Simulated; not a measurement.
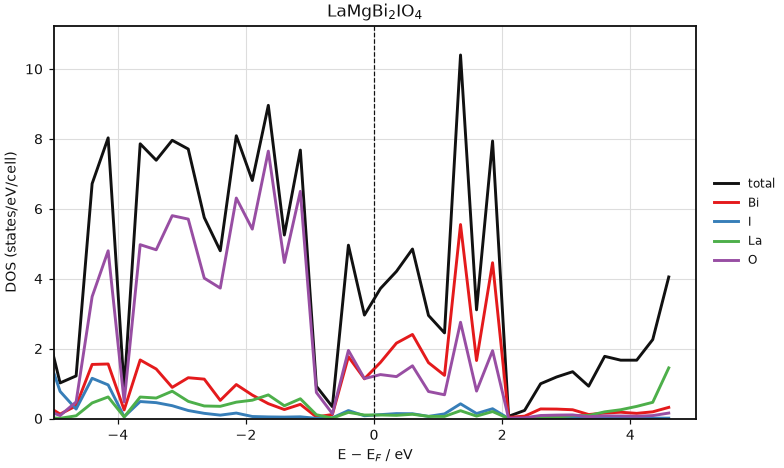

Figure made from data computed with an electronic-structure code.

Density of states. Energies are counted from the Fermi level. The partial curves are projected on Löwdin-orthogonalised atomic shells.

This input was run:

```
crystal:
  lattice:
    - [4.191582, 0.043209, 0.018718]
    - [0.043209, 4.262669, 0.040575]
    - [0.045175, 0.097924, 10.157306]
  atoms:
    - { symbol: La, position: [0.982527, 0.005974, 0.992898] }
    - { symbol: Bi, position: [0.538378, 0.47699, 0.718159] }
    - { symbol: Bi, position: [0.492435, 0.458277, 0.25493] }
    - { symbol: O, position: [0.484168, 0.031647, 0.860673] }
    - { symbol: O, position: [0.981867, 0.54204, 0.903863] }
    - { symbol: O, position: [0.439423, 0.013412, 0.123878] }
    - { symbol: O, position: [0.022167, 0.544661, 0.138372] }
    - { symbol: I, position: [0.977762, 0.007802, 0.470748] }
    - { symbol: Mg, position: [0.800942, 0.526913, 0.459156] }
kpoints:
  mp_grid: { grid: [4, 4, 2], shift: [0.5, 0.5, 0.5] }
magnetization:
  spin_polarized: false
scf:
  occupations: { method: fermi_dirac, width: 0.0132 }
  lower_state_search: "off"
  max_iter: 200
hamiltonian:
  pseudopotentials: { kind: paw }
  xc: pbe
basis:
  ecutwfc: 420
  fft_grid_basis: typed
output:
  forces: true
  stress: true
  eigenvalues: true
  bader: true
  populations: true
  elf: true
  write_potential: true
  volumetric_format: npy
  dos:
    e_range: [-12, 8]
    de: 0.05
    projected: { site_lists: { Bi: [Bi], I: [I], La: [La], Mg: [Mg], O: [O] } }
checkpoint:
  read: saved_state
```

> Metal or insulator, and how many states lie at the Fermi level?

It is a metal. The density of states at the Fermi level is about 3.3 per eV and cell (mean within 0.25 eV), or 0.37 per atom.

> What carries the states at the Fermi level?

By projected weight, the states within 0.3 eV of the Fermi level are Bi (50 %) and O (40 %).

The atoms aren't at rest in this cell (largest force 6.7 eV/Å), so the relaxed material can differ. Spin-orbit coupling is left out, which matters for Bi.

Timing: the run behind this (9 atoms in its input) took 51 s of wall time on 2 threads (processor not recorded). The program was a development build.
